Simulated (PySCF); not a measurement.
# C3H9BrO2Si: what the fields show

Input file:

```
{"job": {"kind": "uv", "xc": "B3LYP", "basis": "def2-SVPD", "nstates": 8, "ntriplets": 3}, "charge": 0, "multiplicity": 1}
C      1.943233    -0.653185     0.555726
O      1.242432    -0.425033    -0.653513
C      0.932947     0.904541    -0.872100
O     -0.085350     1.364272    -0.056546
Si    -1.560366     0.696444     0.080322
C     -1.624376    -1.024684     0.861094
Br    -2.446120     2.148719     1.475396
H      1.387977    -0.270611     1.416459
H      2.060626    -1.730734     0.642632
H      2.927300    -0.174085     0.523898
H      0.627775     0.976246    -1.923145
H      1.799312     1.559176    -0.693266
H     -2.291465     0.783751    -1.177726
H     -1.195785    -1.025008     1.862474
H     -1.075658    -1.748731     0.264530
H     -2.650081    -1.372136     0.949837
```

Launched as:

```sh
OMP_NUM_THREADS=1 python probes_run.py task.json out
```

Geometry: GFN2-xTB.

Computed with PySCF, B3LYP/def2-SVPD, SCF density, gas phase.

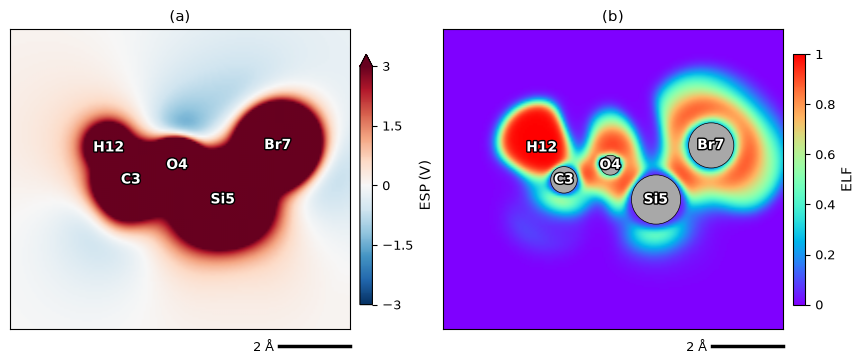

Figure 1. (a) molecular electrostatic potential; (b) electron localisation function on the plane of atoms O4, C3 and H12. Grey discs cover the atomic cores in the ELF map.

Q: What does the map show?

A: The plane passes through C, O, Si, Br and H nuclei. C–O (1.38 Å): the ELF peaks at about 0.90 between the atoms (a shared but strongly polarised pair). Si–O (1.62 Å): the ELF peaks at about 0.85 between the atoms, as expected for a polar covalent bond. Si–Br (2.20 Å): the ELF peaks at about 0.90 between the atoms: a polar covalent bond. C–H (1.10 Å): the ELF climbs to about 1 towards the hydrogen, as it does in any bond to H; a covalent bond by its length. The ELF also peaks beside Br7 and O4, away from the bonds: lone-pair regions. In this plane, outside the dense part of the molecule, the potential is most negative (−1.4 V) near O4.

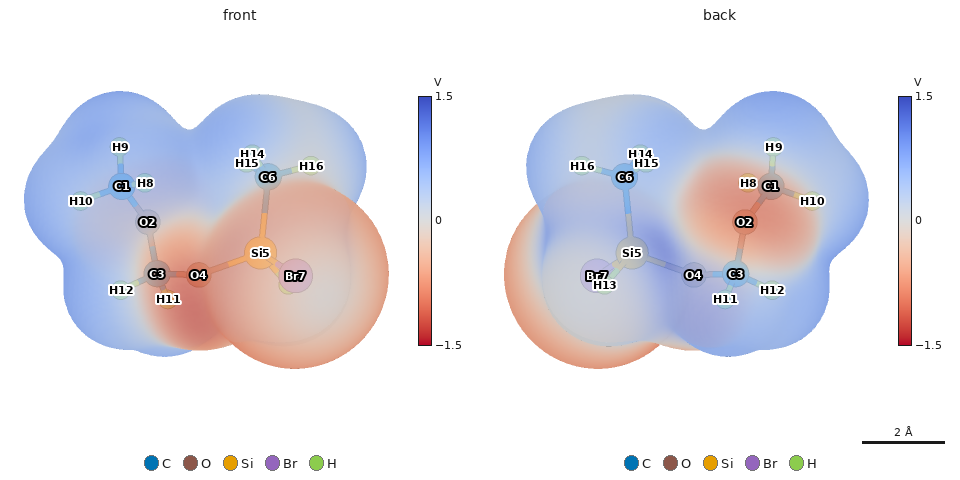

Figure 2. The electrostatic potential painted on the density surface at 0.001 e/bohr³, seen from the front and from behind; the colour scale runs from red (negative) to blue (positive).

Q: Which sites attract a positive test charge, and which a negative one?

A: A positive charge is drawn to the negative regions and a negative charge to the positive ones. The most negative region (about −1.0 V) lies over O4, the most positive (about +0.8 V) over Si5. O4 is a likely acceptor of a hydrogen bond.

Q: What dipole moment does the calculation give?

A: Its dipole moment is 2.51 D.

Time and hardware: the TDDFT B3LYP/def2-SVPD run behind this (16 atoms in its input) took 76 s of wall time on one thread of Arm Neoverse V2, with a peak memory of 0.99 GiB. The host was shared, so the time is rough.
